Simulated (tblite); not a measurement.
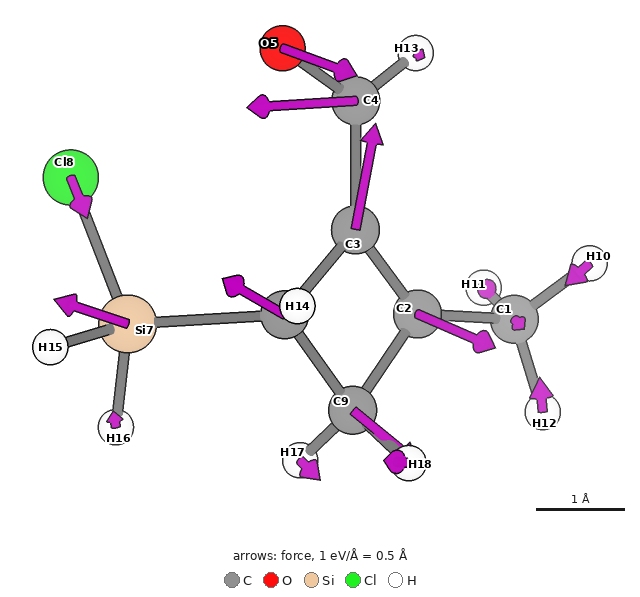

Starting geometry of C$_{6}$H$_{9}$ClOSi with the computed forces as purple arrows. Style: ball-and-stick. Shown at a tilt.

Theory: GFN2-xTB geometry optimisation, gas phase in tblite. 

What follows when this structure is relaxed?

It isn't relaxed: the largest force vector, on a C atom, is 3.15 eV/Å. The final displacements have little in common with the starting forces (cosine between the two patterns 0.12). The largest moves after the best rigid fit, 1.62 Å, are those of Cl and H atoms. By element the largest moves are H 1.62 Å, Cl 1.62 Å, C 0.36 Å, O 0.29 Å, Si 0.17 Å. Among the contacts that change: Cl–Si 2.097 → 2.020 Å, C–C 1.493 → 1.556 Å, C–Si 1.866 → 1.903 Å, C–O 1.247 → 1.211 Å. Bond angles that change, for instance: Si–C–C 109.4° → 117.7°, C–Si–Cl 113.4° → 106.5°, H–C–H 115.8° → 108.9°. Among other motions, torsion angles change about C–Si by about 70°, C–C by about 40°. The energy falls by 15.0 kcal/mol in 146 geometry steps. The run took 1.4 s on 1 thread of Arm Neoverse V1, with other jobs on the host.
